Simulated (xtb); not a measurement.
**C₃H₁₂Ge₂: single-point calculation**

C₃H₁₂Ge₂, SMILES C[CH2][GeH2][CH2][GeH3], computed with GFN1-xTB (xtb 6.7.1).

The geometry comes from this level: GFN2-xTB.

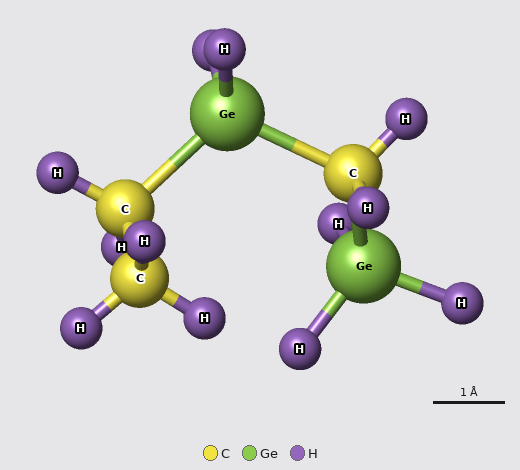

Figure 1. The structure as given in the input (ball-and-stick view, seen at a tilt). Sticks mark near contacts.

## The input (geom.xyz)
```
17
C3H12Ge2
C     -1.557190     0.727220     1.332130
C     -0.075550     1.075290     1.292850
Ge     1.055220    -0.492240     0.867110
C      0.476270    -1.380990    -0.800000
Ge     0.370010    -0.146910    -2.320020
H     -2.156070     1.594360     1.606180
H     -1.745200    -0.061930     2.059190
H     -1.893200     0.377950     0.356050
H      0.232340     1.489300     2.254700
H      0.101200     1.849160     0.542450
H      2.500650    -0.078480     0.750510
H      1.004960    -1.505350     1.990100
H     -0.498250    -1.843940    -0.641670
H      1.174180    -2.183600    -1.037710
H      0.042650    -0.883090    -3.585180
H     -0.691990     0.888930    -2.127560
H      1.659970     0.574300    -2.539140
```

## File .CHRG
```
0
```

## File .UHF
```
0
```

## File input.inp
```
$scc
   broydamp=0.8
$end
```

Launch command:
```bash
xtb geom.xyz --gfn 1 --input input.inp --sp | tee geom.out
```

## The program's output
```
* xtb version 6.7.1
   ID    Z sym.   atoms
    1    6 C      1, 2, 4
    2   32 Ge     3, 5
    3    1 H      6-17

           -------------------------------------------------
          |                Calculation Setup                |
           -------------------------------------------------

          program call               : xtb geom.xyz --gfn 1 --input input.inp --sp
          coordinate file            : geom.xyz
          omp threads                :                     1

           -------------------------------------------------
          |                 G F N 1 - x T B                 |
           -------------------------------------------------

      * Hamiltonian:
        H0-scaling (s, p, d)           1.850000    2.250000    2.000000
        zeta-weighting                 0.000000
      * Dispersion:
        s8                             2.400000
        a1                             0.630000
        a2                             5.000000
        s9                             0.000000
      * Repulsion:
        kExp                           1.500000
        rExp                           1.000000
      * Coulomb:
        alpha                          2.000000
        third order                    atomic
        anisotropic                    false
      * Halogen bond correction:
        rad-scale                      1.300000
        damping                        0.440000

          ...................................................
          :                      SETUP                      :
          :.................................................:
          :  # basis functions                  56          :
          :  # atomic orbitals                  54          :
          :  # shells                           36          :
          :  # electrons                        32          :
          :  # halogen bonds                     0          :
          :  max. iterations                   250          :
          :  Hamiltonian                  GFN1-xTB          :
          :  restarted?                      false          :
          :  GBSA solvation                  false          :
          :  PC potential                    false          :
          :  electronic temp.          300.0000000     K    :
          :  accuracy                    1.0000000          :
          :  -> integral cutoff          0.2500000E+02      :
          :  -> integral neglect         0.1000000E-07      :
          :  -> SCF convergence          0.1000000E-05 Eh   :
          :  -> wf. convergence          0.2000000E-04 e    :
          :  Broyden damping             0.8000000          :
          :  net charge                          0          :
          :  unpaired electrons                  0          :
          ...................................................

 iter      E             dE          RMSdq      gap      omega  full diag
   1    -16.0574651 -0.160575E+02  0.680E+00    6.47       0.0  T
   2    -14.5671042  0.149036E+01  0.753E+00    1.10       1.0  T
   3    -15.3791935 -0.812089E+00  0.492E+00    5.84       1.0  T
   4    -16.1697776 -0.790584E+00  0.219E+00    6.07       1.0  T
   5    -16.2110325 -0.412549E-01  0.164E+00    5.91       1.0  T
   6    -16.2403720 -0.293396E-01  0.142E+00    5.98       1.0  T
   7    -16.2372655  0.310652E-02  0.147E+00    6.01       1.0  T
   8    -16.2945984 -0.573328E-01  0.390E-01    4.87       1.0  T
   9    -16.2973088 -0.271043E-02  0.211E-01    5.01       1.0  T
  10    -16.2983330 -0.102425E-02  0.350E-02    5.12       1.0  T
  11    -16.2983380 -0.498770E-05  0.221E-02    5.15       1.1  T
  12    -16.2983494 -0.114109E-04  0.645E-03    5.14       3.8  T
  13    -16.2983505 -0.107997E-05  0.130E-03    5.14      18.7  T
  14    -16.2983505 -0.157830E-07  0.980E-04    5.14      24.7  T
  15    -16.2983506 -0.269354E-07  0.472E-05    5.14     514.0  T
  16    -16.2983506 -0.381810E-10  0.277E-05    5.14     876.4  T

   *** convergence criteria satisfied after 16 iterations ***

         #    Occupation            Energy/Eh            Energy/eV
      -------------------------------------------------------------
         1        2.0000           -0.6713326             -18.2679
       ...           ...                  ...                  ...
        10        2.0000           -0.4981199             -13.5545
        11        2.0000           -0.4885475             -13.2941
        12        2.0000           -0.4815851             -13.1046
        13        2.0000           -0.4811609             -13.0931
        14        2.0000           -0.4687681             -12.7558
        15        2.0000           -0.4489147             -12.2156
        16        2.0000           -0.4439495             -12.0805 (HOMO)
        17                         -0.2551753              -6.9437 (LUMO)
        18                         -0.2371016              -6.4519
        19                         -0.2014146              -5.4808
        20                         -0.1974811              -5.3737
        21                         -0.1945534              -5.2941
       ...                                ...                  ...
        54                          0.6545082              17.8101
      -------------------------------------------------------------
                  HL-Gap            0.1887742 Eh            5.1368 eV
             Fermi-level           -0.3495624 Eh           -9.5121 eV

 SCC (total)                   0 d,  0 h,  0 min,  0.023 sec
 SCC setup                      ...        0 min,  0.000 sec (  0.716%)
 Dispersion                     ...        0 min,  0.000 sec (  0.287%)
 classical contributions        ...        0 min,  0.000 sec (  0.111%)
 integral evaluation            ...        0 min,  0.005 sec ( 21.659%)
 iterations                     ...        0 min,  0.008 sec ( 33.429%)
 molecular gradient             ...        0 min,  0.010 sec ( 42.803%)
 printout                       ...        0 min,  0.000 sec (  0.954%)

         :::::::::::::::::::::::::::::::::::::::::::::::::::::
         ::                     SUMMARY                     ::
         :::::::::::::::::::::::::::::::::::::::::::::::::::::
         :: total energy             -16.117691817320 Eh    ::
         :: gradient norm              0.018577436922 Eh/a0 ::
         :: HOMO-LUMO gap              5.136807478859 eV    ::
         ::.................................................::
         :: SCC energy               -16.298350563323 Eh    ::
         :: -> electrostatic           0.034249384083 Eh    ::
         :: repulsion energy           0.187434358286 Eh    ::
         :: dispersion energy         -0.006775612283 Eh    ::
         :: halogen bond corr.         0.000000000000 Eh    ::
         :: add. restraining           0.000000000000 Eh    ::
         :: total charge              -0.000000000000 e     ::
         :::::::::::::::::::::::::::::::::::::::::::::::::::::

           -------------------------------------------------
          |                Property Printout                |
           -------------------------------------------------

    * Orbital Energies and Occupations

         #    Occupation            Energy/Eh            Energy/eV
      -------------------------------------------------------------
         1        2.0000           -0.6713326             -18.2679
       ...           ...                  ...                  ...
         4        2.0000           -0.6135650             -16.6960
         5        2.0000           -0.6001452             -16.3308
         6        2.0000           -0.5580976             -15.1866
         7        2.0000           -0.5419913             -14.7483
         8        2.0000           -0.5303402             -14.4313
         9        2.0000           -0.5101049             -13.8807
        10        2.0000           -0.4981199             -13.5545
        11        2.0000           -0.4885475             -13.2941
        12        2.0000           -0.4815851             -13.1046
        13        2.0000           -0.4811609             -13.0931
        14        2.0000           -0.4687681             -12.7558
        15        2.0000           -0.4489147             -12.2156
        16        2.0000           -0.4439495             -12.0805 (HOMO)
        17                         -0.2551753              -6.9437 (LUMO)
        18                         -0.2371016              -6.4519
        19                         -0.2014146              -5.4808
        20                         -0.1974811              -5.3737
        21                         -0.1945534              -5.2941
        22                         -0.1849043              -5.0315
        23                         -0.1652835              -4.4976
        24                         -0.1327335              -3.6119
        25                         -0.1250388              -3.4025
        26                         -0.1127215              -3.0673
        27                         -0.1041631              -2.8344
       ...                                ...                  ...
        54                          0.6545082              17.8101
      -------------------------------------------------------------
                  HL-Gap            0.1887742 Eh            5.1368 eV
             Fermi-level           -0.3495624 Eh           -9.5121 eV

  Mulliken/CM5 charges         n(s)   n(p)   n(d)
     1C    -0.06254 -0.21238   1.008  3.054  0.000
     2C    -0.11398 -0.21017   1.059  3.055  0.000
     3Ge    0.13951 -0.03010   1.440  2.102  0.319
     4C    -0.18608 -0.26383   1.095  3.091  0.000
     5Ge    0.10737 -0.10949   1.425  2.161  0.306
     6H     0.03354  0.08497   0.966  0.000  0.000
     7H     0.03475  0.08736   0.965  0.000  0.000
     8H     0.03541  0.08846   0.965  0.000  0.000
     9H     0.04513  0.10095   0.955  0.000  0.000
    10H     0.04538  0.10171   0.955  0.000  0.000
    11H    -0.04358  0.02102   1.044  0.000  0.000
    12H    -0.04995  0.01374   1.050  0.000  0.000
    13H     0.06523  0.12290   0.935  0.000  0.000
    14H     0.06831  0.12587   0.932  0.000  0.000
    15H    -0.04064  0.02441   1.041  0.000  0.000
    16H    -0.04059  0.02553   1.041  0.000  0.000
    17H    -0.03727  0.02904   1.037  0.000  0.000

Wiberg/Mayer (AO) data.
largest (>0.10) Wiberg bond orders for each atom

 ---------------------------------------------------------------------------
     #   Z sym  total        # sym  WBO       # sym  WBO       # sym  WBO
 ---------------------------------------------------------------------------
     1   6 C    3.998 --     2 C    1.020     6 H    0.984     7 H    0.973
                             8 H    0.964
     2   6 C    3.983 --     1 C    1.020     3 Ge   0.960     9 H    0.950
                            10 H    0.938
     3  32 Ge   4.025 --     2 C    0.960     4 C    0.946    12 H    0.902
                            11 H    0.892
     4   6 C    3.970 --     5 Ge   1.013     3 Ge   0.946    14 H    0.913
                            13 H    0.912
     5  32 Ge   3.987 --     4 C    1.013    15 H    0.912    16 H    0.907
                            17 H    0.903
     6   1 H    1.006 --     1 C    0.984
     7   1 H    1.003 --     1 C    0.973
     8   1 H    1.004 --     1 C    0.964
     9   1 H    1.003 --     2 C    0.950
    10   1 H    1.002 --     2 C    0.938
    11   1 H    0.997 --     3 Ge   0.892
    12   1 H    0.996 --     3 Ge   0.902
    13   1 H    0.995 --     4 C    0.912
    14   1 H    0.994 --     4 C    0.913
    15   1 H    0.996 --     5 Ge   0.912
    16   1 H    0.997 --     5 Ge   0.907
    17   1 H    0.997 --     5 Ge   0.903
 ---------------------------------------------------------------------------

Topologies differ in total number of bonds
Writing topology from bond orders to xtbtopo.mol

 dipole moment from electron density (au)
     X       Y       Z
  -0.3925  -0.0748   0.2819  total (Debye):    1.243

           -------------------------------------------------
          | TOTAL ENERGY              -16.117691817320 Eh   |
          | GRADIENT NORM               0.018577436922 Eh/α |
          | HOMO-LUMO GAP               5.136807478859 eV   |
           -------------------------------------------------

------------------------------------------------------------------------
------------------------------------------------------------------------
 total:
 *  cpu-time:     0 d,  0 h,  0 min,  0.033 sec
 * ratio c/w:     0.996 speedup
 SCF:
 *  cpu-time:     0 d,  0 h,  0 min,  0.023 sec
 * ratio c/w:     0.994 speedup
```

## Standard error
```
normal termination of xtb
```

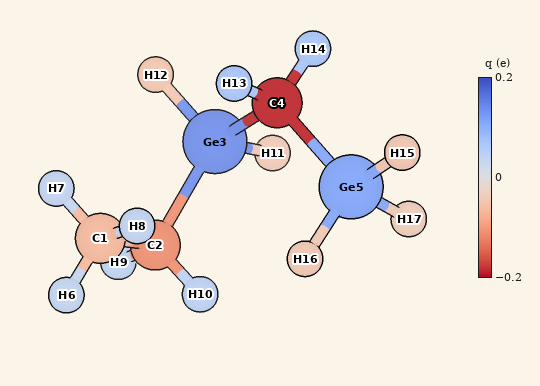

Figure 2. Mulliken charges, as the colour of each atom (ball-and-stick view, seen at a tilt; atoms are numbered from 1 in the order of the input). By element: C −0.19 to −0.06, Ge +0.11 to +0.14 and H −0.05 to +0.07 e.

## Key numbers

```json
{"quantity": "outcome", "value": "converged"}
{"quantity": "electrons treated", "value": "32"}
{"quantity": "total energy", "value": "−16.117692 hartree"}
{"quantity": "dispersion energy", "value": "−0.006776 hartree"}
{"quantity": "basis functions", "value": "56"}
{"quantity": "HOMO", "value": "−12.08 eV"}
{"quantity": "LUMO", "value": "−6.94 eV"}
{"quantity": "dipole moment", "value": "1.24 D"}
{"quantity": "hardware", "value": "1 thread of Intel Xeon @ 2.70GHz, 189 GiB of memory available, shared host"}
{"quantity": "peak memory", "value": "0.071 GiB"}
```

Settings chosen away from the usual ones: method = gfn1-xtb; task = energy; x = {"broyden_damping": 0.8}.
